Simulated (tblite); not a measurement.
**Run report: BSiPH$_{5}$F, geometry relaxation**

BSiPH$_{5}$F, computed with GFN2-xTB geometry optimisation, gas phase (tblite 0.8.0).

It belongs to a series of runs on one base structure; here: H on Si replaced by F.

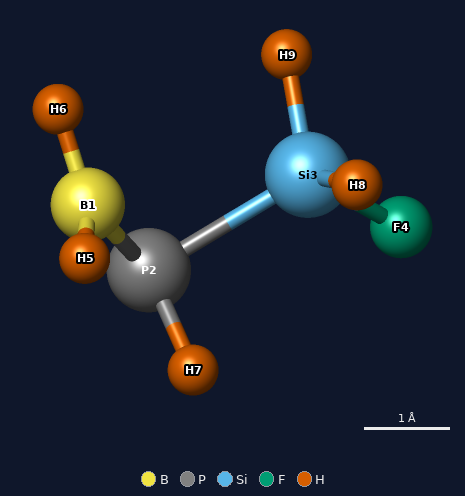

Fig. 1: The starting structure (ball-and-stick view, seen at a tilt; atoms are numbered from 1 in the order of the input). Bond lengths as drawn: B–H 1.17 to 1.18 Å, B–P 1.93 Å, F–Si 1.69 Å, H–P 1.45 Å, H–Si 1.47 Å and P–Si 2.19 Å.

### Summary

- outcome: converged
- total energy: −348.8019 eV
- hardware: 1 CPU thread, shared host
- peak memory: 0.18 GiB

### The input
```
{"job": {"kind": "relax", "xc": "GFN2-xTB", "basis": "xTB"}, "charge": 0, "multiplicity": 1}
B      1.705400     0.213700     0.115100
P      0.426500    -1.164500     0.552500
Si    -1.314400     0.145400     0.324100
F     -2.730700    -0.773400     0.332900
H      2.232800     0.208900    -0.928400
H      1.911300     1.084800     0.882600
H      0.364600    -1.695700    -0.792400
H     -1.225300     0.870500    -0.955900
H     -1.356500     1.116500     1.425800
```

The first line tells a small driver script what to run in tblite; the rest is the geometry in Å.

Launched with:
```bash
OMP_NUM_THREADS=1 python <driver script> task.json out
```

### What the program printed
```
step      E/eV     max force
  0    -348.45875    1.871
  1    -348.57840    1.140
  2    -348.63935    1.052
  3    -348.65497    0.574
  4    -348.68057    0.416
  5    -348.69319    0.399
  6    -348.70926    0.362
  7    -348.72045    0.332
  8    -348.72712    0.221
  9    -348.73040    0.178
 10    -348.73298    0.192
 11    -348.73635    0.244
 12    -348.74045    0.235
 13    -348.74431    0.203
 14    -348.74735    0.180
 15    -348.74998    0.190
 16    -348.75321    0.183
 17    -348.75710    0.240
 18    -348.76061    0.216
 19    -348.76317    0.141
 20    -348.76513    0.105
 21    -348.76665    0.102
 22    -348.76834    0.141
 23    -348.77115    0.194
 24    -348.77639    0.284
 25    -348.78374    0.442
 26    -348.78910    0.372
 27    -348.79286    0.151
 28    -348.79459    0.153
 29    -348.79589    0.161
 30    -348.79751    0.135
 31    -348.79984    0.061
 32    -348.80020    0.047
 33    -348.80054    0.042
 34    -348.80079    0.040
 35    -348.80112    0.048
 36    -348.80133    0.038
 37    -348.80146    0.029
 38    -348.80153    0.021
 39    -348.80159    0.018
 40    -348.80163    0.017
 41    -348.80166    0.014
 42    -348.80169    0.020
 43    -348.80173    0.028
 44    -348.80179    0.028
 45    -348.80185    0.016
 46    -348.80187    0.011
 47    -348.80188    0.008
```

### Trajectory as extended XYZ (Å, eV, eV/Å), 12 of the 48 frames kept, from step=0 to step=47
```
9
Properties=species:S:1:pos:R:3:forces:R:3 step=0 energy=-348.45875
B     1.7054    0.2137    0.1151   -0.7030  -0.4150   0.3640
P     0.4265   -1.1645    0.5525    1.2520   0.0630  -1.2200
Si   -1.3144    0.1454    0.3241   -1.3690  -0.0150  -0.1180
F    -2.7307   -0.7734    0.3329    1.5520   1.0440  -0.0220
H     2.2328    0.2089   -0.9284    0.0430  -0.0950   0.1490
H     1.9113    1.0848    0.8826   -0.0550  -0.2740  -0.1250
H     0.3646   -1.6957   -0.7924   -0.0590   0.1530   0.9320
H    -1.2253    0.8705   -0.9559   -0.4250  -0.1780   0.1420
H    -1.3565    1.1165    1.4258   -0.2360  -0.2810  -0.1020
9
Properties=species:S:1:pos:R:3:forces:R:3 step=4 energy=-348.68057
B     1.6784    0.2009    0.1148    0.0580   0.0800  -0.0490
P     0.4751   -1.1373    0.5002   -0.0750  -0.0650   0.1200
Si   -1.3162    0.1658    0.3197   -0.0220  -0.1270  -0.0250
F    -2.6637   -0.7282    0.3314    0.3640   0.2010  -0.0020
H     2.2356    0.1987   -0.9044    0.1950  -0.0490  -0.1130
H     1.8991    1.0556    0.8780   -0.0720  -0.0210   0.1210
H     0.3621   -1.7011   -0.7553   -0.0030  -0.1390  -0.0590
H    -1.2743    0.8585   -0.9534   -0.3060   0.0790  -0.2080
H    -1.3827    1.0931    1.4251   -0.1390   0.0390   0.2150
9
Properties=species:S:1:pos:R:3:forces:R:3 step=9 energy=-348.73040
B     1.6866    0.2056    0.0962    0.0960  -0.1000   0.0300
P     0.4844   -1.1371    0.4972   -0.0080   0.0950  -0.0540
Si   -1.2745    0.2086    0.3088   -0.0270   0.0770  -0.0160
F    -2.5966   -0.6997    0.3317   -0.0940  -0.1500   0.0180
H     2.2849    0.1840   -0.9080    0.0600   0.0400   0.0820
H     1.8743    1.0358    0.9019   -0.0150  -0.0150  -0.0910
H     0.3608   -1.7394   -0.7470    0.0020  -0.0460   0.0290
H    -1.3789    0.8687   -0.9885   -0.0610   0.0890   0.0210
H    -1.4274    1.0796    1.4638    0.0470   0.0090  -0.0190
9
Properties=species:S:1:pos:R:3:forces:R:3 step=13 energy=-348.74431
B     1.7202    0.1806    0.0997   -0.0560   0.1090  -0.0450
P     0.4769   -1.1195    0.4839   -0.1180   0.1010  -0.0180
Si   -1.2939    0.2307    0.2979   -0.0380  -0.1990  -0.0040
F    -2.5898   -0.7297    0.3376    0.1010   0.0730   0.0000
H     2.3314    0.1897   -0.8938    0.1080  -0.0890   0.0370
H     1.8649    1.0335    0.8877    0.0360   0.0020   0.0070
H     0.3611   -1.7667   -0.7363   -0.0070  -0.0040  -0.0090
H    -1.4324    0.9050   -0.9934   -0.0420   0.0250   0.1050
H    -1.4248    1.0823    1.4727    0.0160  -0.0180  -0.0730
9
Properties=species:S:1:pos:R:3:forces:R:3 step=17 energy=-348.75710
B     1.7346    0.1829    0.0884   -0.0260   0.0630  -0.0500
P     0.4563   -1.0824    0.4603    0.2130  -0.1110  -0.0110
Si   -1.3123    0.2278    0.2856    0.0060   0.1500   0.0100
F    -2.5752   -0.7539    0.3440   -0.1980  -0.1200   0.0020
H     2.4075    0.1667   -0.8664    0.0390  -0.1260   0.0600
H     1.8652    1.0344    0.8780    0.0250   0.0670   0.0160
H     0.3579   -1.7927   -0.7248   -0.0270   0.0480  -0.0300
H    -1.5007    0.9463   -0.9697   -0.0260   0.0180  -0.0170
H    -1.4196    1.0769    1.4608   -0.0050   0.0110   0.0190
9
Properties=species:S:1:pos:R:3:forces:R:3 step=21 energy=-348.76665
B     1.7424    0.1986    0.0742    0.0620  -0.0440   0.0590
P     0.4664   -1.0670    0.4428   -0.0690   0.0540  -0.0170
Si   -1.3336    0.2258    0.2809   -0.0170  -0.0800   0.0320
F    -2.5887   -0.7808    0.3479    0.0470   0.0900  -0.0120
H     2.4701    0.1246   -0.8351    0.0240  -0.0510   0.0150
H     1.8716    1.0492    0.8693   -0.0160   0.0500  -0.0760
H     0.3517   -1.7996   -0.7266    0.0230   0.0630  -0.0510
H    -1.5508    0.9783   -0.9529   -0.0130  -0.0680  -0.0040
H    -1.4155    1.0769    1.4559   -0.0400  -0.0130   0.0540
9
Properties=species:S:1:pos:R:3:forces:R:3 step=26 energy=-348.78910
B     1.8237    0.1916    0.0790   -0.1210   0.0140  -0.0600
P     0.4656   -0.9910    0.3741   -0.0970  -0.0720   0.0270
Si   -1.3890    0.2131    0.2998    0.0380   0.3680  -0.0360
F    -2.6294   -0.7993    0.3498   -0.0740  -0.1190   0.0760
H     2.6452   -0.0442   -0.7139    0.1030   0.0280   0.0350
H     1.8747    1.1396    0.7661    0.0620  -0.0460  -0.0490
H     0.3575   -1.7440   -0.7807    0.0550   0.0490   0.0020
H    -1.6877    0.9851   -0.9118    0.0790  -0.0900   0.0610
H    -1.4469    1.0551    1.4939   -0.0440  -0.1320  -0.0560
9
Properties=species:S:1:pos:R:3:forces:R:3 step=30 energy=-348.79751
B     1.8246    0.1876    0.0702    0.0130   0.0030  -0.0460
P     0.4545   -0.9839    0.3679   -0.0060   0.0380  -0.0080
Si   -1.3963    0.2352    0.2990   -0.0370  -0.1300   0.0030
F    -2.6261   -0.8021    0.3598    0.0530   0.0250   0.0520
H     2.6801   -0.0638   -0.6897   -0.0500   0.0200   0.0860
H     1.8800    1.1451    0.7451    0.0280  -0.0480  -0.0490
H     0.3650   -1.7319   -0.7897    0.0000   0.0190  -0.0100
H    -1.7052    0.9796   -0.9122    0.0380   0.0570  -0.0890
H    -1.4630    1.0402    1.5057   -0.0380   0.0140   0.0610
9
Properties=species:S:1:pos:R:3:forces:R:3 step=34 energy=-348.80079
B     1.8311    0.1867    0.0645    0.0110   0.0000  -0.0030
P     0.4494   -0.9680    0.3552    0.0200  -0.0040  -0.0050
Si   -1.4114    0.2317    0.3041   -0.0140   0.0240  -0.0240
F    -2.6362   -0.8071    0.3756    0.0150  -0.0070   0.0280
H     2.7083   -0.0962   -0.6521    0.0010  -0.0150  -0.0140
H     1.8905    1.1582    0.7115    0.0020   0.0290   0.0280
H     0.3696   -1.7064   -0.8069   -0.0220  -0.0220  -0.0120
H    -1.7070    0.9782   -0.9156    0.0210   0.0050   0.0130
H    -1.4809    1.0288    1.5200   -0.0330  -0.0090  -0.0100
9
Properties=species:S:1:pos:R:3:forces:R:3 step=38 energy=-348.80153
B     1.8353    0.1890    0.0623   -0.0070  -0.0030   0.0160
P     0.4508   -0.9628    0.3485   -0.0090   0.0010  -0.0040
Si   -1.4126    0.2345    0.2999    0.0070  -0.0060   0.0180
F    -2.6300   -0.8113    0.3860    0.0000  -0.0080  -0.0050
H     2.7141   -0.1017   -0.6486    0.0150   0.0030  -0.0150
H     1.8919    1.1599    0.7132    0.0080  -0.0020  -0.0050
H     0.3640   -1.7120   -0.8075   -0.0050   0.0040   0.0000
H    -1.7075    0.9855   -0.9161    0.0050  -0.0010  -0.0040
H    -1.4925    1.0249    1.5185   -0.0140   0.0120   0.0000
9
Properties=species:S:1:pos:R:3:forces:R:3 step=43 energy=-348.80173
B     1.8348    0.1874    0.0649    0.0100  -0.0020  -0.0260
P     0.4504   -0.9650    0.3499    0.0060  -0.0020   0.0140
Si   -1.4114    0.2338    0.3034   -0.0140   0.0000  -0.0050
F    -2.6296   -0.8121    0.3865    0.0090   0.0030  -0.0060
H     2.7099   -0.0981   -0.6544   -0.0020   0.0000   0.0050
H     1.8944    1.1590    0.7139    0.0030  -0.0020   0.0110
H     0.3617   -1.7090   -0.8091   -0.0040   0.0030  -0.0020
H    -1.6968    0.9816   -0.9177   -0.0020  -0.0060   0.0110
H    -1.4999    1.0284    1.5188   -0.0070   0.0050  -0.0020
9
Properties=species:S:1:pos:R:3:forces:R:3 step=47 energy=-348.80188
B     1.8368    0.1872    0.0615    0.0010   0.0000   0.0040
P     0.4520   -0.9639    0.3509   -0.0020   0.0030   0.0030
Si   -1.4116    0.2340    0.3057    0.0000   0.0000  -0.0020
F    -2.6266   -0.8152    0.3849    0.0010  -0.0030  -0.0020
H     2.7127   -0.0975   -0.6567   -0.0040  -0.0020  -0.0030
H     1.8971    1.1554    0.7160    0.0080   0.0010   0.0000
H     0.3577   -1.7076   -0.8084   -0.0030   0.0040   0.0030
H    -1.6960    0.9806   -0.9156   -0.0030   0.0010  -0.0030
H    -1.5085    1.0329    1.5178    0.0010  -0.0040   0.0000
```

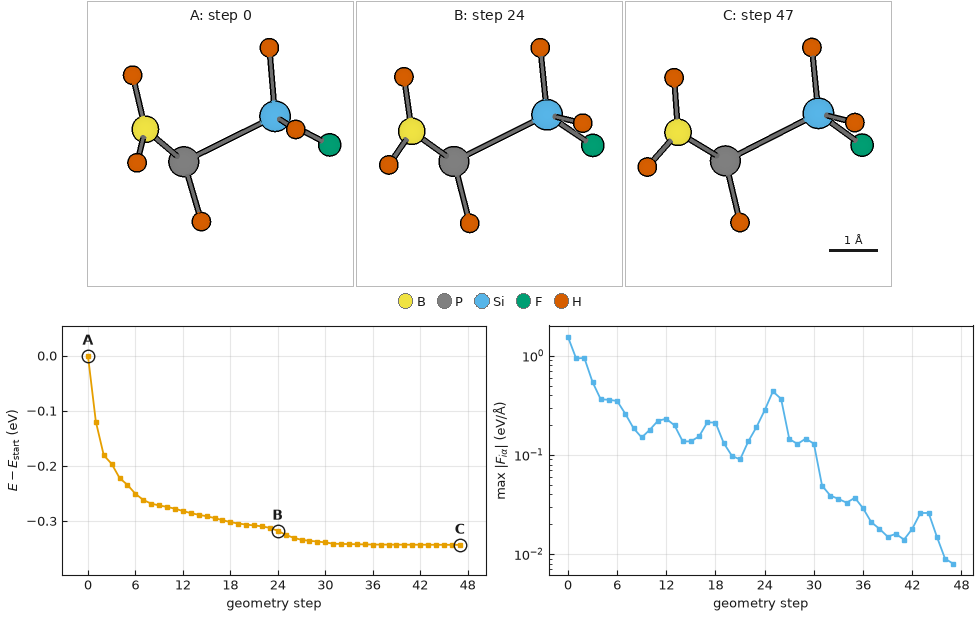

Fig. 2: Frames of the relaxation (ball-and-stick view, seen at a tilt) above the curves, on which the letters mark them (steps are counted from 0).

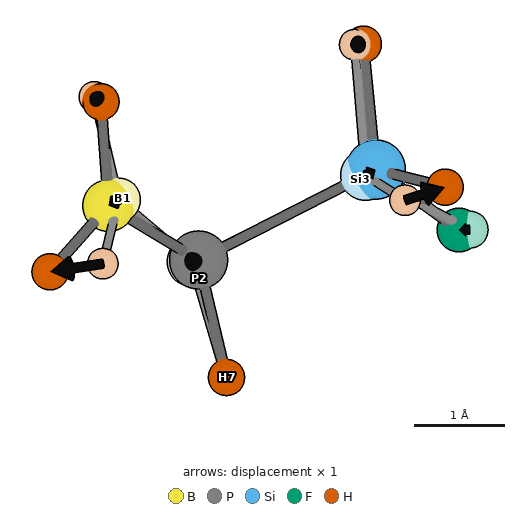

Fig. 3: Start (faint) and end (solid) with the displacements as black arrows, at true length (ball-and-stick view, seen at a tilt). The two geometries are laid on each other by the best rigid fit. The atom that moves furthest after the best rigid fit is H5 (0.63 Å). By element the largest moves are H 0.63 Å, P 0.29 Å, B 0.14 Å, Si 0.13 Å, F 0.12 Å. Distances before and after: B1–P2 1.930 → 1.824 Å, Si3–F4 1.688 → 1.607 Å, P2–H7 1.447 → 1.381 Å, P2–Si3 2.191 → 2.216 Å. Among the angles that change: B1–P2–Si3 94.4° → 107.1°, B1–P2–H7 94.6° → 105.0°, P2–Si3–H8 109.7° → 117.2°. After 47 geometry steps the energy has fallen by 0.343 eV. The largest force component goes from 1.6 to 0.008 eV/Å. (Atoms are counted from 1 in the order of the input.)

Timing: the GFN2-xTB geometry optimisation behind this (9 atoms in its input) took 0.32 s on one thread of Arm Neoverse N1. The machine was shared with other jobs.
